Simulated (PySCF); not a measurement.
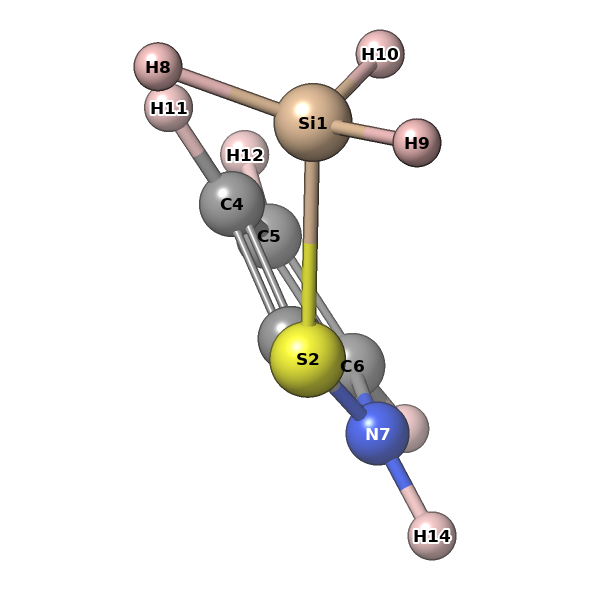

C3 lies behind S2. The molecule seen nearly along the S2–C3 bond, S2 in front. Distant atoms are faded towards the background colour. Geometry: a frame of a GFN2-xTB molecular-dynamics simulation, not a minimum.

Q: What is the torsion angle Si1–S2–C3–N7? The sign is positive where the front bond must turn clockwise to cover the back bond.

A: 138°, anticlinal.

Time and hardware: the PBE0/pcSseg-1 NMR shielding run behind this (14 atoms in its input) took 54 s on one thread (processor not recorded).
